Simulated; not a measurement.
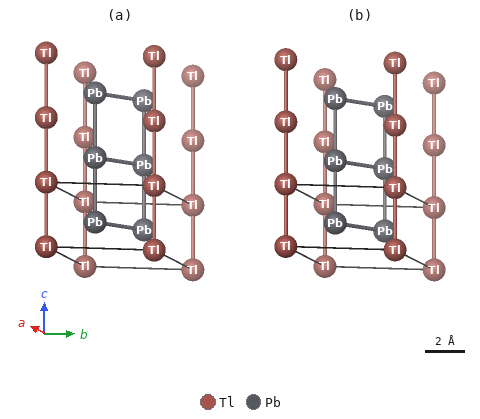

The structure of a crystal of TlPb$_{2}$ (a generated structure, set up in P6/mmm) (coarse preliminary run) before (left) and after (right) a relaxation, at one scale.

Style: ball-and-stick. Shown: the cell of the calculation, repeated 1 × 1 × 3 with one cell outlined, from a free direction.

The calculation used DFT PBE, scalar-relativistic, plane waves, PAW. Set-up: plane-wave cutoff 420 eV; k-point mesh 6 × 6 × 6; occupations gaussian; smearing width 0.1 eV; no spin polarisation; cell and atoms relaxed; force threshold 0.04 eV/Å; at most 70 steps.

Summarise the run.

The atoms keep their places relative to the cell (all moves are under 0.005 Å). The drawn cell changes as follows: a = b 5.706 → 5.774 Å (+1.2 %), c 3.433 → 3.311 Å (−3.5 %); the volume changes by −1.2 %. Some distances before and after: Pb–Pb 3.433 → 3.311 Å, Tl–Tl 3.433 → 3.311 Å, Pb–Pb 3.294 → 3.334 Å. The space group stays P6/mmm (No. 191). After 2 accepted moves (3 points after the start) the energy has fallen by 7.5 meV per atom. All forces vanish by symmetry, so only the cell relaxes. The pressure goes from −0.05 to 0.08 GPa. At 1 point the geometry stayed and the basis and grid were re-selected for the new cell (energy shift of 0.1 meV per atom at most each time).

The PBE cell relaxation behind this (3 atoms in its input) took 13 s (wall time) on one thread of Arm Neoverse V2, with a peak memory of 0.38 GiB. Command: `dft run input.yaml --threads 1 --pin off --max-ram 2560MiB --backend cpu --events-out ev --progress --plain --runs-dir out`. The host was shared, so the time is rough. The program was a development build.
